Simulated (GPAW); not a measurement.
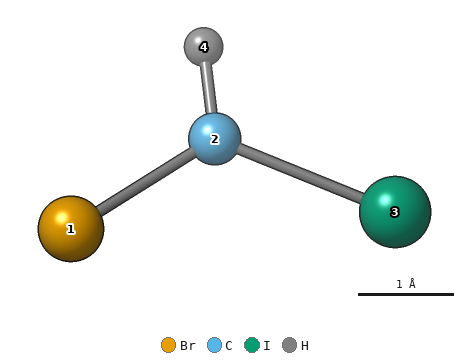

The structure as given in the input (ball-and-stick view, seen at a tilt; atoms are numbered from 1 in the order of the input). Bond lengths as drawn: Br–C 1.85 Å, C–H 1.07 Å and C–I 2.06 Å.

## Property calculation of CHBrI

The run: property calculation of CHBrI, multiplicity 2. Method and program: PBE/real-space grid, UKS, scalar-relativistic datasets (GPAW 26.7.0).

The geometry comes from this level: GFN2-xTB.

**Input file (mol.py)**
```python
import numpy as np
from ase import Atoms
from ase.units import Debye
from gpaw import GPAW

mol = Atoms(['Br', 'C', 'I', 'H'],
    positions=[[ -1.710860,  -0.018890,  -0.554430],
               [  0.053740,   0.194040,  -0.058850],
               [  1.098080,  -1.270840,   0.951880],
               [  0.559040,   1.095690,  -0.338610]])
mol.center(vacuum=4.5)
mol.set_initial_magnetic_moments([0.333333, 0.333333, 0.333333, 0.0])

calculator = GPAW(mode='fd',
                  symmetry='off',
                  maxiter=100,
                  occupations={'name': 'fermi-dirac', 'width': 0.02, 'fixmagmom': True},
                  xc='PBE',
                  h=0.2,
                  txt='-')
mol.calc = calculator

energy = mol.get_potential_energy()
print(f'Energy = {energy:.5f} eV')
forces = mol.get_forces()
print('Forces (eV/Ang)')
for symbol, f in zip(mol.symbols, forces):
    print(f'{symbol:2} {f[0]:9.4f} {f[1]:9.4f} {f[2]:9.4f}')
dipole = mol.get_dipole_moment() / Debye
print(f'Dipole                  {np.linalg.norm(dipole):.3f} D')
```

Launched with:
```bash
OMP_NUM_THREADS=1 python mol.py
```

**What the program printed**
```
__  _  _
 | _ |_)|_||  |
 |__||  | ||/\| - 26.7.0

units:  Angstrom and eV
cores:  1
OpenMP: False

Versions:
  Python: 3.12.14
  ASE:    3.29.0
  Numpy:  2.5.5
  Scipy:  1.18.1
  Libxc:  7.0.0

        _gpaw.cpython-312-aarch64-linux-gnu.so

Input parameters:
  mode=FD(),
  h=0.2,
  maxiter=100,
  occupations=Occupations(name='fermi-dirac', width=0.02, fixmagmom=True),
  symmetry=Symmetry(point_group=False, time_reversal=False),
  xc=XC(name='PBE')

Diagonalizing LCAO Hamiltonian
Converting LCAO to fd mode
        .----------------------------.
       /|                            |
      / |                            |
     /  |                            |
    /   |                            |
   /    |                            |
  /     |                            |
 *      |                            |
 |      |                            |
 |      |                            |
 |      |           C I              |
 |      |       Br                   |
 |      |                            |
 |      .----------------------------.
 |     /                            /
 |    /                            /
 |   /                            /
 |  /                            /
 | /                            /
 |/                            /
 *----------------------------*

Atoms  # Å, Bohr magnetons
|   | symbol |        x |        y |        z |    initial magnetic moments |
|---|--------|----------|----------|----------|-----------------------------|
| 0 |     Br | 4.500000 | 5.751950 | 4.500000 | ( 0.0000,  0.0000,  0.3333) |
| 1 |      C | 6.264600 | 5.964880 | 4.995580 | ( 0.0000,  0.0000,  0.3333) |
| 2 |      I | 7.308940 | 4.500000 | 6.006310 | ( 0.0000,  0.0000,  0.3333) |
| 3 |      H | 6.769900 | 6.866530 | 4.715820 | ( 0.0000,  0.0000,  0.0000) |

Unit cell  # Å
| periodic |         x |         y |         z |   lengths |    angles |
|----------|-----------|-----------|-----------|-----------|-----------|
|       no | 11.808940 |  0.000000 |  0.000000 | 11.808940 | 90.000000 |
|       no |  0.000000 | 11.366530 |  0.000000 | 11.366530 | 90.000000 |
|       no |  0.000000 |  0.000000 | 10.506310 | 10.506310 | 90.000000 |

Number of symmetries: 1
Symmetry operations  # r_c * U_cc + t_c -> r_c
|   | kind |            matrix            |
|---|------|------------------------------|
| 0 |  E   |  1, 0, 0,  0, 1, 0,  0, 0, 1 |

BZ-sampling:
  Number of BZ points: 1
  Number of IBZ points: 1

  Monkhorst-Pack size: [1, 1, 1]
  Monkhorst-Pack shift: [0, 0, 0]

K-points  # in reciprocal-cell coordinates
|   |                                coordinates |     weight |
|---|--------------------------------------------|------------|
| 0 | (  0.00000000,   0.00000000,   0.00000000) | 1.00000000 |

Uniform wave function grid shape: (np.int64(59), np.int64(55), np.int64(51))
Spin-components: 2 (collinear spins)
Bands:           13
Projectors:      18
Spin-degeneracy: 1
Datatype:        float64

  Storage: CPU
  Wave functions: 34_422_960 bytes (34_422_960 per core)

Parallelization:
  kpt:    1
  domain: 1
  band:   1

Density:
  Valence electrons: 19.0
  Components: 2
  Grid points: [60 56 52]
  Charge: 0.0  # |e|

Potential:
  Grid points: [60 56 52]

species:
  Br:
    name:    Bromine
    Z:       35.0
    valence: 7
    core:    28
    charge:  0.0  # [|e|]
    file:    Br.PBE.gz
    compensation charges:
      type: gauss
      rc: 0.35  # [Å]
      lmax: 2
    cutoffs:
      filter: 1.98  # [Å]
      core: 2.38  # [Å]
    projectors
    | kind |    occ | energy [eV] | rcut [Å] |
    |------|--------|-------------|----------|
    |   4s |  2.000 |     -20.121 |    1.111 |
    |   4p |  5.000 |      -7.861 |    1.111 |
    |    s |        |       7.091 |    1.111 |
    |    p |        |      19.351 |    1.111 |
    |    d |        |       0.000 |    1.111 |

    Using partial waves for Br as LCAO basis

  C:
    name:    Carbon
    Z:       6.0
    valence: 4
    core:    2
    charge:  0.0  # [|e|]
    file:    C.PBE.gz
    compensation charges:
      type: gauss
      rc: 0.20  # [Å]
      lmax: 2
    cutoffs:
      filter: 1.14  # [Å]
      core: 1.14  # [Å]
    projectors
    | kind |    occ | energy [eV] | rcut [Å] |
    |------|--------|-------------|----------|
    |   2s |  2.000 |     -13.751 |    0.635 |
    |   2p |  2.000 |      -5.284 |    0.635 |
    |    s |        |      13.461 |    0.635 |
    |    p |        |      21.927 |    0.635 |
    |    d |        |       0.000 |    0.635 |

    Using partial waves for C as LCAO basis

  I:
    name:    Iodine
    Z:       53.0
    valence: 7
    core:    46
    charge:  0.0  # [|e|]
    file:    I.PBE.gz
    compensation charges:
      type: gauss
      rc: 0.37  # [Å]
      lmax: 2
    cutoffs:
      filter: 2.06  # [Å]
      core: 2.90  # [Å]
    projectors
    | kind |    occ | energy [eV] | rcut [Å] |
    |------|--------|-------------|----------|
    |   5s |  2.000 |     -17.382 |    1.164 |
    |   5p |  5.000 |      -7.088 |    1.164 |
    |    s |        |       9.829 |    1.164 |
    |    p |        |      20.123 |    1.164 |
    |    d |        |       0.000 |    1.164 |

    Using partial waves for I as LCAO basis

  H:
    name:    Hydrogen
    Z:       1.0
    valence: 1
    core:    0
    charge:  0.0  # [|e|]
    file:    H.PBE.gz
    compensation charges:
      type: gauss
      rc: 0.15  # [Å]
      lmax: 2
    cutoffs:
      filter: 0.85  # [Å]
      core: 0.53  # [Å]
    projectors
    | kind |    occ | energy [eV] | rcut [Å] |
    |------|--------|-------------|----------|
    |   1s |  1.000 |      -6.494 |    0.476 |
    |    s |        |      20.717 |    0.476 |
    |    p |        |       0.000 |    0.476 |

    Using partial waves for H as LCAO basis

Reference energy: -265483.161673  # eV

eigensolver:
  PPCG
  Converge bands: occupied
  niter=2

density mixing:
  MSR1-Mixer
  Pratt-step length: 0.05
  Maximum mixing coefficient: 0.75
  Old densities: 10
  SVD Regularization: 0.005
  Good broyden scale: 1.0
  Trust region scale: 1.0
  Backstep threshold: 4.0
  History deletion threshold: 6.0
  Fourier metric: weight=20.0, sigma=0.015

occupation numbers:
  Fixed magnetic moment: 1.000
  Fermi-Dirac:
    width: 0.0200  # eV

FastPoissonSolver using
    Stencil: 6*3+1=19 point O(h^6) finite-difference Laplacian
    FFT axes: []
    FST axes: [np.int64(2), np.int64(1), np.int64(0)]

xc functional:
  name: PBE with 2 nearest neighbor stencil
interpolation: tri-quintic # 5. degree polynomial

Initialization done in: 1.644 s

convergence criteria:
- Maximum [total energy] change in last 3 cyles: 0.0005 eV / valence electron
- Maximum integral of absolute [dens]ity change: 0.0001 electrons / valence electron
- Maximum integral of absolute [eigenst]ate change: 4e-08 eV^2 / valence electron
maximum number of iterations: 100

SCF iterations
|iter     |     time |      energy | eigst |  dens |  magmom |
|---------|----------|-------------|-------|-------|---------|
|iter:   1| 00:00:03 |  -14.446720 | +0.70 |       |  +0.9986|
|iter:   2| 00:00:04 |  -14.109613 | -0.56 | -0.75 |  +0.9987|
|iter:   3| 00:00:06 |  -13.412823 | -0.18 | -0.80 |  +0.9994|
|iter:   4| 00:00:07 |  -13.436508 | -0.73 | -1.16 |  +0.9997|
|iter:   5| 00:00:09 |  -13.445817 | -1.47 | -1.53 |  +0.9999|
|iter:   6| 00:00:11 |  -13.448940 | -2.24 | -2.05 |  +1.0000|
|iter:   7| 00:00:12 |  -13.449858c| -2.79 | -2.38 |  +1.0000|
|iter:   8| 00:00:14 |  -13.449995c| -3.33 | -2.82 |  +1.0000|
|iter:   9| 00:00:15 |  -13.450023c| -3.88 | -3.20 |  +1.0000|
|iter:  10| 00:00:17 |  -13.450025c| -4.85 | -3.74 |  +1.0000|
|iter:  11| 00:00:19 |  -13.450026c| -5.33 | -4.05c|  +1.0000|
|iter:  12| 00:00:20 |  -13.450026c| -5.98 | -4.43c|  +1.0000|
|iter:  13| 00:00:22 |  -13.450026c| -6.91 | -4.85c|  +1.0000|
|iter:  14| 00:00:24 |  -13.450026c| -7.19 | -5.23c|  +1.0000|
|iter:  15| 00:00:25 |  -13.450026c| -7.67c| -5.55c|  +1.0000|

Converged in 15 steps
SCF loop duration: 23.166 s (1.544 s/step)
Energy contributions relative to reference atoms: (reference = -265483.161673)

Energy contributions:
  Kinetic:          17.769029
  Coulomb:         -17.380897
  Zero:              0.140005
  External:          0.000000
  Xc:              -13.978163
  Entropy:          -0.000000
  Spinorbit:         0.000000
  ----------------------------
  Free energy:     -13.450026
  Extrapolated:    -13.450026

dipole moment: (0.075103, 0.067950, -0.012402)  # |e|*Ang

Total magnetic moment: (0.000000, 0.000000, 0.999999)

Local magnetic moments
|        x |        y |         z |
|----------|----------|-----------|
| 0.000000 | 0.000000 |  0.070300 |  # Br   0
| 0.000000 | 0.000000 |  0.279204 |  # C    1
| 0.000000 | 0.000000 |  0.043135 |  # I    2
| 0.000000 | 0.000000 | -0.006276 |  # H    3

Fermi levels: -4.504, -3.623
Eigenvalues  # (at kpt = [0.000, 0.000, 0.000])
| band index |      eig [eV] | occ [0-1] |      eig [eV] | occ [0-1] |
|------------|---------------|-----------|---------------|-----------|
|          0 |       -21.567 |     1.000 |       -21.356 |     1.000 |
|        ... |               |           |               |           |
|          2 |       -15.449 |     1.000 |       -14.958 |     1.000 |
|          3 |       -11.282 |     1.000 |       -11.093 |     1.000 |
|          4 |       -10.249 |     1.000 |       -10.072 |     1.000 |
|          5 |        -9.002 |     1.000 |        -8.378 |     1.000 |
|          6 |        -7.397 |     1.000 |        -7.353 |     1.000 |
|          7 |        -7.183 |     1.000 |        -6.958 |     1.000 |
|          8 |        -6.761 |     1.000 |        -6.731 |     1.000 |
|          9 |        -4.794 |     1.000 |        -3.333 |     0.000 |
|         10 |        -2.519 |     0.000 |        -2.184 |     0.000 |
|         11 |        -0.608 |     0.000 |        -0.404 |     0.000 |
|         12 |        -0.287 |     0.000 |        -0.197 |     0.000 |

Gap: 1.461 eV
Transition (v -> c):
  (s=0, k=0, n=9, [0.00, 0.00, 0.00]) -> (s=1, k=0, n=9, [0.00, 0.00, 0.00])
No difference between direct/indirect transitions
vacuum-level: 0.000  # V
Energy = -13.45003 eV

Forces  # eV/Ang
|        x |        y |        z |
|----------|----------|----------|
| -0.35102 | -0.01699 | -0.12389 |  # Br   0
|  0.08316 | -0.47355 |  0.28222 |  # C    1
|  0.00124 |  0.03388 | -0.01447 |  # I    2
|  0.25133 |  0.41906 | -0.14025 |  # H    3

Force computation time: 0.093  # s
Forces (eV/Ang)
Br   -0.3510   -0.0170   -0.1239
C     0.0832   -0.4735    0.2822
I     0.0012    0.0339   -0.0145
H     0.2513    0.4191   -0.1403
Dipole                  0.490 D
```

**Summary**

| quantity | value |
| --- | --- |
| outcome | converged |
| energy relative to the program's reference atoms | −13.4500 eV |
| largest force | 0.558 eV/Å |
| dipole moment | 0.49 D |
| hardware | 1 thread of Arm Neoverse V1, 24 GiB of memory available, shared host |
| wall time | 26 s |
| peak memory | 0.62 GiB |
